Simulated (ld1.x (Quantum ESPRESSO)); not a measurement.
# Ytterbium: generating and testing an ultrasoft potential

Task: generate the file, and judge it by its errors in other configurations, its logarithmic derivatives, its ghosts and its cutoff.

Method: ld1.x (Quantum ESPRESSO) 7.5, LDA (PW92), scalar-relativistic.

## 1. Settings

Typed settings, in words:

| Property | Result |
| --- | --- |
| element | ytterbium (Yb, Z = 70) |
| type | ultrasoft |
| frozen core | [Kr] 4d10 |
| valence charge | 24 |
| reference configuration | 4f14 5s2 5p6 5d0 6s2 6p0 |
| partial waves | 5s (bound): rcut 1.75, rcutus 2.30 bohr; 6s (bound): rcut 1.75, rcutus 2.30 bohr; 5p (bound): rcut 2.25, rcutus 2.80 bohr; 6p (bound, empty): rcut 2.25, rcutus 2.80 bohr; 5d (bound, empty): rcut 2.35, rcutus 2.55 bohr; 5d channel at 2.6 Ry: rcut 2.35, rcutus 2.55 bohr; 4f (bound): rcut 1.05, rcutus 1.35 bohr; 4f channel at 0.55 Ry: rcut 1.05, rcutus 1.35 bohr |
| local potential | all-electron potential smoothed inside 2.05 bohr (lloc = -2) |
| core correction | not asked for |
| augmentation charge | PSQ, radius 1.10 bohr |

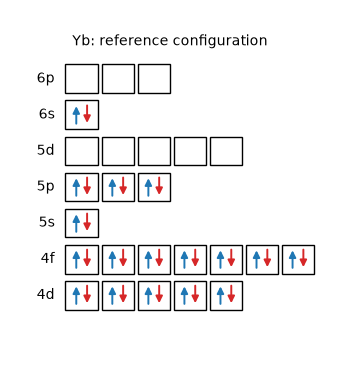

The outer shells as boxes. The arrows follow Hund's rule for the drawing; the calculation itself is spin-unpolarised.

The nodes and maxima of the atom's own shells, from an earlier all-electron run, set the scale for the radii.

All-electron outer shells of the reference configuration (LDA (PW92), scalar-relativistic, ld1.x):

| shell | level (eV) | outermost node (bohr) | outermost maximum (bohr) |
| --- | --- | --- | --- |
| 4p | -337.61 | 0.26 | 0.48 |
| 4d | -177.78 | 0.24 | 0.49 |
| 5s | -55.10 | 0.58 | 1.07 |
| 5p | -27.59 | 0.62 | 1.24 |
| 6s | -4.08 | 1.46 | 3.20 |
| 4f | -3.24 | – | 0.49 |
| 6p | -1.16 | 1.81 | 4.66 |
| 5d | -0.83 | 0.70 | 2.12 |

## 2. Generating the potential

Input file Yb.in:

```
 &input
   title='Yb', zed=70., rel=1, dft='PW', iswitch=3,
   config='[Xe] 4f14 5d0 6s2 6p0',
   nld=4, rlderiv=3.05, eminld=-6.0, emaxld=5.0, deld=0.02
 /
 &inputp
   pseudotype=3, tm=.true., lloc=-2, rcloc=2.05,
   nlcc=.false.,
   which_augfun='PSQ', rmatch_augfun=1.10,
   file_pseudopw='Yb.UPF', file_wfcaegen='ae.wfc', file_wfcncgen='nc.wfc', file_beta='beta', file_chi='chi', file_wfcusgen='us.wfc'
 /
8
5S  1  0   2.00   0.00  1.75  2.30  0.0
6S  2  0   2.00   0.00  1.75  2.30  0.0
5P  2  1   6.00   0.00  2.25  2.80  0.0
6P  3  1   0.00   0.00  2.25  2.80  0.0
5D  3  2   0.00   0.00  2.35  2.55  0.0
5D  3  2   0.00   2.60  2.35  2.55  0.0
4F  4  3  14.00   0.00  1.05  1.35  0.0
4F  4  3   0.00   0.55  1.05  1.35  0.0
 &test
   configts(1)='4f14 5s2 5p6 5d0 6s2 6p0'
 /
```

Started as:

```console
$ ld1.x < Yb.in > Yb.out
```

The output, Yb.out (without the banner and most projector matrices):

```text
     Program LD1 v.7.5
     --------------------------- All-electron run ----------------------------

     Yb
     scalar relativistic calculation

     atomic number is 70.00
     dft =PW   lsd =0 sic =0 latt =0  beta=0.20 tr2=1.0E-14
     Exchange-correlation= PW
                           (   1   4   0   0   0   0   0)
     mesh =1269 r(mesh) =  99.63413 a.u. xmin = -7.00 dx = 0.01250
     1 Ry =  13.60569312 eV, c = 137.03599908

     n l     nl                  e(Ry)          e(Ha)          e(eV)
     1 0     1S 1( 2.00)     -4497.5236     -2248.7618    -61191.9253
     2 0     2S 1( 2.00)      -762.0749      -381.0374    -10368.5572
     2 1     2P 1( 6.00)      -671.8919      -335.9460     -9141.5555
     3 0     3S 1( 2.00)      -171.7298       -85.8649     -2336.5028
     3 1     3P 1( 6.00)      -144.5492       -72.2746     -1966.6917
     4 0     4S 1( 2.00)       -33.7396       -16.8698      -459.0508
     4 1     4P 1( 6.00)       -24.8136       -12.4068      -337.6056
     3 2     3D 1(10.00)      -111.4019       -55.7009     -1515.6996
     5 0     5S 1( 2.00)        -4.0499        -2.0250       -55.1017
     5 1     5P 1( 6.00)        -2.0275        -1.0137       -27.5850
     4 2     4D 1(10.00)       -13.0666        -6.5333      -177.7806
     4 3     4F 1(14.00)        -0.2383        -0.1192        -3.2424
     5 2     5D 1( 0.00)        -0.0607        -0.0304        -0.8263
     6 0     6S 1( 2.00)        -0.2998        -0.1499        -4.0786
     6 1     6P 1( 0.00)        -0.0849        -0.0424        -1.1551

     final scf error:  6.4E-15 reached in  34 iterations

     Etot =  -28102.347740 Ry,  -14051.173870 Ha, -382351.919382 eV

     Ekin =   30621.671513 Ry,   15310.835757 Ha,  416629.065524 eV
     Encl =  -69197.461591 Ry,  -34598.730795 Ha, -941479.427292 eV
     Eh   =   11041.732869 Ry,    5520.866435 Ha,  150230.428963 eV
     Exc  =    -568.290531 Ry,    -284.145266 Ha,   -7731.986576 eV

     normalization and overlap integrals

     s(1S/1S) =  1.000000  <r> =   0.0197  <r2> =    0.0005  r(max) =   0.0125
     s(2S/2S) =  1.000000  <r> =   0.0834  <r2> =    0.0082  r(max) =   0.0708
     s(2P/2P) =  1.000000  <r> =   0.0742  <r2> =    0.0067  r(max) =   0.0572
     s(3S/3S) =  1.000000  <r> =   0.2169  <r2> =    0.0538  r(max) =   0.1997
     s(3P/3P) =  1.000000  <r> =   0.2164  <r2> =    0.0543  r(max) =   0.1972
     s(4S/4S) =  1.000000  <r> =   0.4881  <r2> =    0.2691  r(max) =   0.4557
     s(4P/4P) =  1.000000  <r> =   0.5185  <r2> =    0.3061  r(max) =   0.4790
     s(3D/3D) =  1.000000  <r> =   0.1962  <r2> =    0.0451  r(max) =   0.1595
     s(5S/5S) =  1.000000  <r> =   1.2076  <r2> =    1.6459  r(max) =   1.0661
     s(5P/5P) =  1.000000  <r> =   1.4523  <r2> =    2.4136  r(max) =   1.2386
     s(4D/4D) =  1.000000  <r> =   0.5603  <r2> =    0.3648  r(max) =   0.4912
     s(4F/4F) =  1.000001  <r> =   0.7910  <r2> =    0.8855  r(max) =   0.4851
     s(5D/5D) =  1.000000  <r> =   3.7019  <r2> =   18.1484  r(max) =   2.1202
     s(6S/6S) =  1.000000  <r> =   3.8712  <r2> =   17.1430  r(max) =   3.2027
     s(6P/6P) =  1.000000  <r> =   5.7226  <r2> =   37.9885  r(max) =   4.6600

     ------------------------ End of All-electron run ------------------------

     --------------------- Generating US pseudopotential ---------------------

      Generating local potential from pseudized AE potential:
      Matching radius rcloc =   2.0500
      Enforcing V''(0)=0 (lloc=-2)

      Local pseudo, rcloc= 2.068 Estimated cut-off energy=     7.51 Ry
      Wfc-us  5S rcutus= 2.285  Estimated cut-off energy=    10.93 Ry
      Wfc-us  6S rcutus= 2.285  Estimated cut-off energy=    22.32 Ry
      Wfc-us  5P rcutus= 2.791  Estimated cut-off energy=    11.25 Ry
      Wfc-us  6P rcutus= 2.791  Estimated cut-off energy=    21.17 Ry
      Wfc-us  5D rcutus= 2.526  Estimated cut-off energy=    17.52 Ry
      Wfc-us  5D rcutus= 2.526  Estimated cut-off energy=    33.17 Ry
      Wfc-us  4F rcutus= 1.352  Estimated cut-off energy=    87.24 Ry
      Wfc-us  4F rcutus= 1.352  Estimated cut-off energy=   114.47 Ry

     Q pseudized with Bessel functions
     Expected ecutrho=     475.4374 due to l1=  3   l2=  3

     ------------------- End of pseudopotential generation -------------------

     [... the all-electron block is printed once more ...]


     Computing logarithmic derivative in   3.06569
     Computing logarithmic derivative in   3.06569
     Computing the partial wave expansion
     R is outside the sphere for l=    0 j= 0.00
     R is outside the sphere for l=    0 j= 0.00
     R is outside the sphere for l=    1 j= 0.00
     R is outside the sphere for l=    1 j= 0.00
     R is outside the sphere for l=    2 j= 0.00
     R is outside the sphere for l=    2 j= 0.00
     R is outside the sphere for l=    3 j= 0.00
     R is outside the sphere for l=    3 j= 0.00

     ---------------------- Testing the pseudopotential ----------------------

     Yb
     scalar relativistic calculation

     atomic number is 70.00   valence charge is 24.00
     dft =PW   lsd =0 sic =0 latt =0  beta=0.20 tr2=1.0E-14
     mesh =1269 r(mesh) =  99.63413 xmin = -7.00 dx = 0.01250

     n l     nl             e AE (Ry)        e PS (Ry)    De AE-PS (Ry)
     4 3     4F   1(14.00)       -0.23831       -0.23828       -0.00004
     1 0     5S   1( 2.00)       -4.04990       -4.04987       -0.00003
     2 1     5P   1( 6.00)       -2.02746       -2.02743       -0.00003
     3 2     5D   1( 0.00)       -0.06073       -0.06073       -0.00001
     2 0     6S   1( 2.00)       -0.29977       -0.29976       -0.00001
     3 1     6P   1( 0.00)       -0.08490       -0.08489       -0.00000

     eps = 3.8E-15  iter = 11

     Etot =  -28102.347740 Ry,  -14051.173870 Ha, -382351.919382 eV
     Etotps =  -483.475696 Ry,    -241.737848 Ha,   -6578.021957 eV

     Ekin =      83.475641 Ry,      41.737820 Ha,    1135.743952 eV
     Encl =    -982.428921 Ry,    -491.214460 Ha,  -13366.626408 eV
     Ehrt =     472.753316 Ry,     236.376658 Ha,    6432.136539 eV
     Ecxc =     -42.615114 Ry,     -21.307557 Ha,    -579.808164 eV
     Epseu=     -14.660618 Ry,      -7.330309 Ha,    -199.467875 eV

     ---------------------- End of pseudopotential test ----------------------
```

Run time: 2.5 s. Hardware: 1 thread of Neoverse-V1, shared host. This counts the later configuration tests of the new file too.

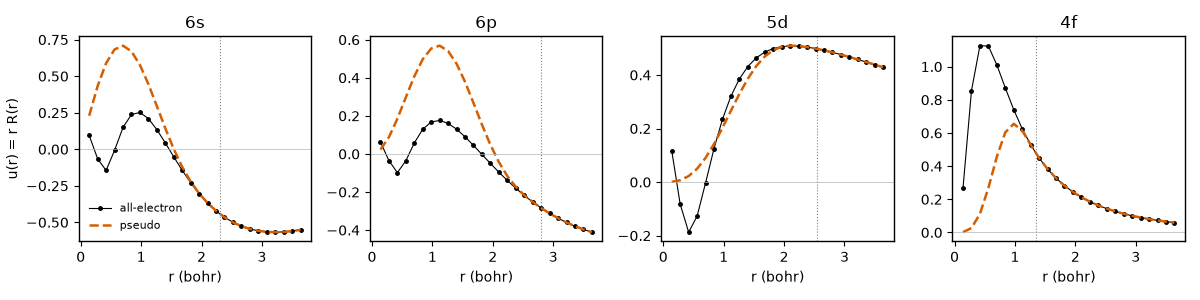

Bound waves of the atom and their pseudo partners (6s, 6p, 5d, 4f), with the matching radii dotted. The curves join 26 sampled radii, too few to resolve the innermost nodes.

## 3. Configuration tests

Input file Yb.test.in:

```
 &input
   title='Yb', zed=70., rel=1, dft='PW', iswitch=2,
   config='[Xe] 4f14 5d0 6s2 6p0'
 /
 &test
   file_pseudo='Yb.UPF', nconf=10,
   configts(1)='4f14 5s2 5p6 5d0 6s2 6p0',
   configts(2)='4f14 5s2 5p6 5d0 6s1 6p0',
   configts(3)='4f14 5s2 5p6 5d0 6s0 6p0',
   configts(4)='4f13 5s2 5p6 5d0 6s0 6p0',
   configts(5)='4f13 5s2 5p6 5d1 6s1 6p0',
   configts(6)='4f14 5s2 5p6 5d0 6s1 6p1',
   configts(7)='4f14 5s2 5p6 5d0.5 6s1.5 6p0',
   configts(8)='4f14 5s2 5p5 5d0 6s2 6p0',
   configts(9)='4f14 5s2 5p6 5d0 6s1 6p0', lsdts(9)=1,
   configts(10)='4f13 5s2 5p6 5d0 6s0 6p0', lsdts(10)=1
 /
```

Started as:

```console
$ ld1.x < Yb.test.in > Yb.test.out
```

Yb.test.out, the pseudopotential blocks, each with the warnings that came before it:

```text
     ---------------------- Testing the pseudopotential ----------------------

     Yb
     scalar relativistic calculation

     atomic number is 70.00   valence charge is 24.00
     dft =PW   lsd =0 sic =0 latt =0  beta=0.20 tr2=1.0E-14
     mesh =1269 r(mesh) =  99.63413 xmin = -7.00 dx = 0.01250

     n l     nl             e AE (Ry)        e PS (Ry)    De AE-PS (Ry)
     4 3     4F   1(14.00)       -0.23831       -0.23828       -0.00004
     1 0     5S   1( 2.00)       -4.04990       -4.04987       -0.00003
     2 1     5P   1( 6.00)       -2.02746       -2.02743       -0.00003
     3 2     5D   1( 0.00)       -0.06073       -0.06073       -0.00001
     2 0     6S   1( 2.00)       -0.29977       -0.29976       -0.00001
     3 1     6P   1( 0.00)       -0.08490       -0.08489       -0.00000

     eps = 3.9E-15  iter = 11

     Etot =  -28102.347740 Ry,  -14051.173870 Ha, -382351.919381 eV
     Etotps =  -483.475697 Ry,    -241.737848 Ha,   -6578.021959 eV

     Ekin =      83.475641 Ry,      41.737820 Ha,    1135.743950 eV
     Encl =    -982.428921 Ry,    -491.214460 Ha,  -13366.626409 eV
     Ehrt =     472.753316 Ry,     236.376658 Ha,    6432.136540 eV
     Ecxc =     -42.615114 Ry,     -21.307557 Ha,    -579.808164 eV
     Epseu=     -14.660618 Ry,      -7.330309 Ha,    -199.467876 eV

     ---------------------- End of pseudopotential test ----------------------

     ---------------------- Testing the pseudopotential ----------------------

     Yb
     [...]
     n l     nl             e AE (Ry)        e PS (Ry)    De AE-PS (Ry)
     4 3     4F   1(14.00)       -0.73924       -0.73870       -0.00054
     1 0     5S   1( 2.00)       -4.55673       -4.55683        0.00010
     2 1     5P   1( 6.00)       -2.53283       -2.53273       -0.00010
     3 2     5D   1( 0.00)       -0.49566       -0.49519       -0.00047
     2 0     6S   1( 1.00)       -0.70215       -0.70203       -0.00011
     3 1     6P   1( 0.00)       -0.41670       -0.41671        0.00001

     eps = 2.3E-15  iter = 10

     Etot =  -28101.851297 Ry,  -14050.925649 Ha, -382345.164940 eV
     Etotps =  -482.979138 Ry,    -241.489569 Ha,   -6571.265935 eV
     dEtot_ae =       0.496442 Ry
     dEtot_ps =       0.496559 Ry,   Delta E=      -0.000116 Ry

     [...]
     ---------------------- End of pseudopotential test ----------------------

     ---------------------- Testing the pseudopotential ----------------------

     Yb
     [...]
     n l     nl             e AE (Ry)        e PS (Ry)    De AE-PS (Ry)
     4 3     4F   1(14.00)       -1.32008       -1.31927       -0.00081
     1 0     5S   1( 2.00)       -5.14596       -5.14630        0.00033
     2 1     5P   1( 6.00)       -3.11793       -3.11779       -0.00013
     3 2     5D   1( 0.00)       -0.99723       -0.99603       -0.00120
     2 0     6S   1( 0.00)       -1.12146       -1.12121       -0.00024
     3 1     6P   1( 0.00)       -0.75650       -0.75718        0.00068

     eps = 4.3E-15  iter = 11

     Etot =  -28100.935796 Ry,  -14050.467898 Ha, -382332.708906 eV
     Etotps =  -482.063434 Ry,    -241.031717 Ha,   -6558.807150 eV
     dEtot_ae =       1.411944 Ry
     dEtot_ps =       1.412262 Ry,   Delta E=      -0.000319 Ry

     [...]
     ---------------------- End of pseudopotential test ----------------------

     BEWARE! Errors in PS-KS equations
     Warning: n=1, l=0 expected 0 nodes, found 1
     Warning: n=2, l=0 expected 1 nodes, found 4
     Warning: n=2, l=1 expected 0 nodes, found 1
     ---------------------- Testing the pseudopotential ----------------------

     Yb
     [...]
     n l     nl             e AE (Ry)        e PS (Ry)    De AE-PS (Ry)
     4 3     4F   1(13.00)       -2.67212       -2.03315       -0.63897  !
     1 0     5S   1( 2.00)       -6.32699       -6.51102        0.18403  !
     2 1     5P   1( 6.00)       -4.21835       -5.26473        1.04638  !
     3 2     5D   1( 0.00)       -1.85902       -1.85902        0.00000
     2 0     6S   1( 0.00)       -1.78040       -1.78040        0.00000
     3 1     6P   1( 0.00)       -1.31042       -1.31042        0.00000

     eps = 7.0E-16  iter = 14

     Etot =  -28098.956357 Ry,  -14049.478179 Ha, -382305.777271 eV
     Etotps =   -71.041384 Ry,     -35.520692 Ha,    -966.567265 eV
     dEtot_ae =       3.391383 Ry
     dEtot_ps =     412.434313 Ry,   Delta E=    -409.042930 Ry

     [...]
     ---------------------- End of pseudopotential test ----------------------
```

7 tests gave no usable energy difference (4f13 5s2 5p6 5d0 6s0 6p0; 4f13 5s2 5p6 5d1 6s1 6p0; 4f14 5s2 5p6 5d0 6s1 6p1; 4f14 5s2 5p6 5d0.5 6s1.5 6p0; others); the test run stopped with "negative rho".

Excitation and ionisation energies from 4f14 5s2 5p6 5d0 6s2 6p0, with the error of the potential.

| valence configuration | charge | ΔE all-electron (eV) | error AE − PS (meV) |
| --- | --- | --- | --- |
| 4f14 5s2 5p6 5d0 6s1 6p0 | +1 | 6.754 | -1.6 |
| 4f14 5s2 5p6 5d0 6s0 6p0 | +2 | 19.210 | -4.3 |

## 4. Logarithmic derivatives

Taken from the files of the generation run. The phase is arctan(r·u′/u) with u = r·R, unwrapped, with energies in Ry. A pole is an energy at which the radial function vanishes at the test radius. The pseudo phase is shifted by a multiple of π to meet the all-electron one at the reference energy. Levels narrower than the energy grid can be missing from the poles. The last column is the largest difference on the grid between −1 and +1 Ry.

| channel | radius (bohr) | reference (Ry) | poles AE | poles PS | window around the reference with phases within 0.05 rad (Ry) | largest difference near zero (rad) |
| --- | --- | --- | --- | --- | --- | --- |
| s | 3.07 | -0.30 | -4.03, 1.67 | -4.03, 1.67 | below 4.3 | 0.000 |
| p | 3.07 | -0.08 | -1.95, 2.95 | -1.95, 2.43 | below 0.7 | 0.051 |
| d | 3.07 | -0.06 | 0.61 | 0.61 | the whole range | 0.001 |
| f | 3.07 | -0.24 | -0.22, 3.28 | -0.22, 3.30 | the whole range | 0.000 |

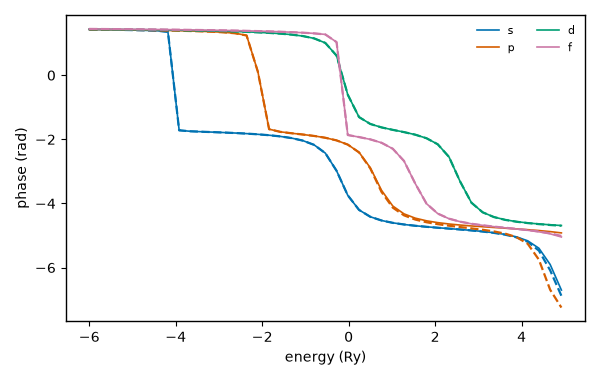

All-electron (solid) and pseudo (dashed) phases against energy.

## 5. Cutoff and ghost test in a Bessel basis

This step uses the generator's waves and projectors in a separate script. Basis: spherical Bessel functions vanishing at 20 bohr, q² up to the cutoff; potential fixed at the reference.

All-electron valence levels (Ry): 5s -4.0499, 6s -0.2998, 5p -2.0275, 6p -0.0849, 5d -0.0607, 4f -0.2383. The lowest levels of each channel (Ry) by cutoff; the last column sums, over occupied levels, occupation times the distance from the level at 400 Ry. A positive value at high cutoff is not a bound level.

| cutoff (Ry) | s #1 | s #2 | p #1 | p #2 | d #1 | f #1 | Σ f·Δε (mRy) |
| --- | --- | --- | --- | --- | --- | --- | --- |
| 8 | -4.0413 | -0.2606 | -2.0230 | -0.0575 | -0.0485 | 0.1006 | 4867.2 |
| 15 | -4.0495 | -0.2928 | -2.0273 | -0.0822 | -0.0604 | 0.1006 | 4760.4 |
| 30 | -4.0499 | -0.2997 | -2.0275 | -0.0848 | -0.0607 | 0.1005 | 4744.5 |
| 45 | -4.0499 | -0.2998 | -2.0275 | -0.0848 | -0.0607 | -0.0714 | 2337.5 |
| 60 | -4.0499 | -0.2998 | -2.0275 | -0.0848 | -0.0607 | -0.2158 | 315.9 |
| 90 | -4.0499 | -0.2998 | -2.0275 | -0.0848 | -0.0607 | -0.2370 | 18.2 |
| 110 | -4.0499 | -0.2998 | -2.0275 | -0.0848 | -0.0607 | -0.2380 | 4.9 |
| 140 | -4.0499 | -0.2998 | -2.0275 | -0.0848 | -0.0607 | -0.2382 | 2.1 |
| 160 | -4.0499 | -0.2998 | -2.0275 | -0.0848 | -0.0607 | -0.2383 | 1.0 |
| 200 | -4.0499 | -0.2998 | -2.0275 | -0.0848 | -0.0607 | -0.2383 | 0.4 |
| 400 | -4.0499 | -0.2998 | -2.0275 | -0.0848 | -0.0607 | -0.2383 | 0.0 |

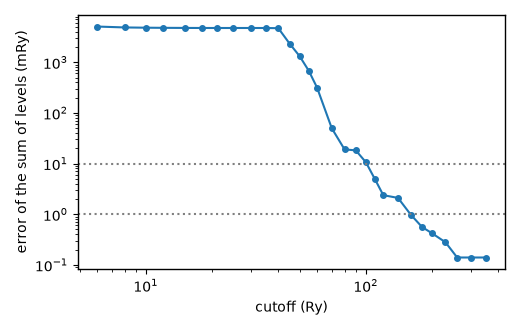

Occupation-weighted error of the valence levels against the cutoff; the dotted lines mark 10 and 1 mRy.

The sum stays within 10 mRy from 110 Ry and within 1 mRy from 160 Ry. The sum leaves out empty levels, which can need more. Ghost test: no level below the all-electron spectrum of its channel (s, p, d, f tested).

## 6. Results

| quantity | value |
| --- | --- |
| cutoffs for 10 and 1 mRy, occupied levels | 110 Ry and 160 Ry |
| bound ghosts | none found |
| largest test error (AE − PS) | -4.3 meV, for 4f14 5s2 5p6 5d0 6s0 6p0 (7 tests unsolved) |
| largest phase difference near zero energy, channels read | 0.051 rad |
| lowest eigenvalue of the overlap (Bessel basis) | 0.066 (s) |
| density cutoff estimated by the generator | 475 Ry |

**Reading.** The worst unpolarised test, 4f14 5s2 5p6 5d0 6s0 6p0, is off by 4.3 meV on 19.2 eV; by total energies transferability rates as very good where solved. The test run broke off, so later configurations gave nothing; the verdict rests on few tests. By its cutoff, 110 Ry for the looser tolerance, it is hard. The slowest occupied level is 4f: taken alone it needs 100 Ry to come within 1 mRy, against 18 Ry for 6s. The Bessel-basis test finds no level below the valence levels. Near zero energy the largest phase difference among the channels read is 0.05 rad, in the p channel. All of this concerns the isolated atom, not yet a solid.
